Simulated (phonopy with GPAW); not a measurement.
# How the atoms of Ti₂NO₂ vibrate

A single layer of Ti₂NO₂ with a hexagonal cell, 4.4 Å from its lowest to its highest nuclei. The arrows show how the atoms move in three of the vibrations at the zone centre; half a period later all arrows turn round. Modes computed with LDA in GPAW and phonopy by finite displacements in a 1 × 1 × 1 supercell (15 × 15 × 1 k-points for the unit cell).

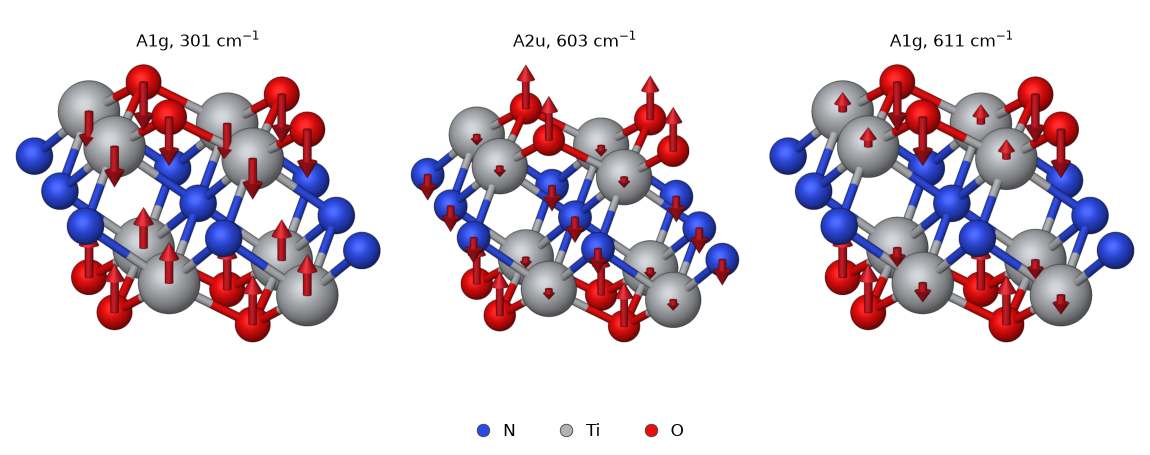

- The A1g mode at 301 cm⁻¹: the N atom stays at rest and the Ti atoms and the O atoms move.
- The A2u mode at 603 cm⁻¹: O has 75 % of the kinetic energy.
- The A1g mode at 611 cm⁻¹: only Ti and O atoms move.

Cost of the run (GPAW, forces on displaced supercells, LDA, Ti2NO2, 5 atoms, k-mesh 15×15×1, supercell 1×1×1): 11 min of wall time on 4 MPI ranks of Intel Xeon at 2.70GHz, shared host.
